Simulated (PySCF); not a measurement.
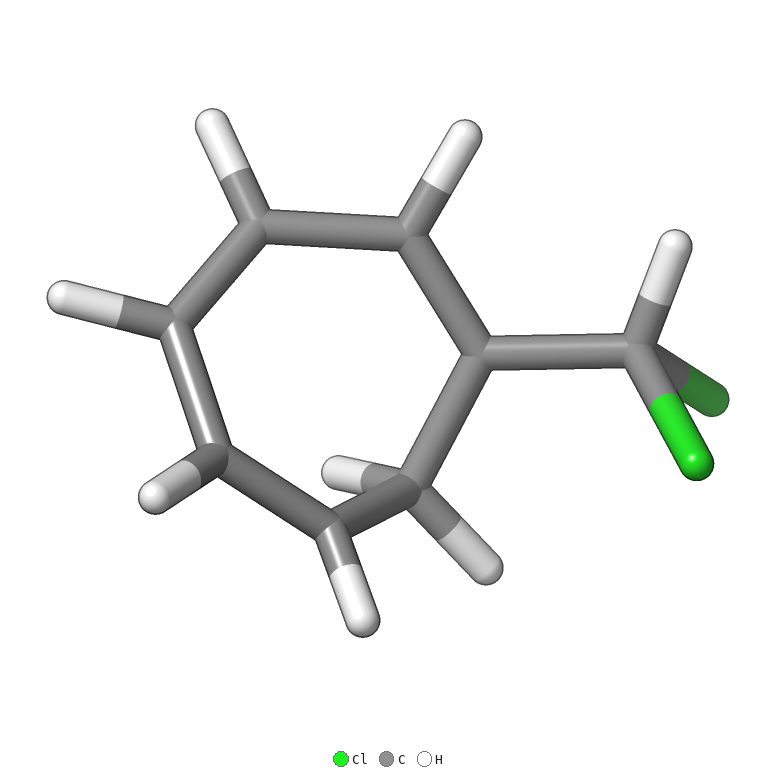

Computed geometry: PBE0-D3(BJ)/def2-SVP optimisation. No frequency run is at hand to confirm it as a minimum.

Draw it as a skeletal formula.

SMILES: ClC(Cl)C1=CC=CC=CC1

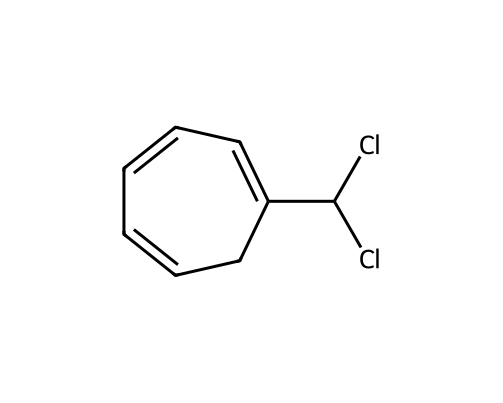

The PBE0-D3(BJ)/def2-SVP geometry optimisation behind this (18 atoms in its input) took 91 s (wall time) on one thread of AMD EPYC 7R43, with a peak memory of 0.88 GiB. The host was shared, so the time is rough.
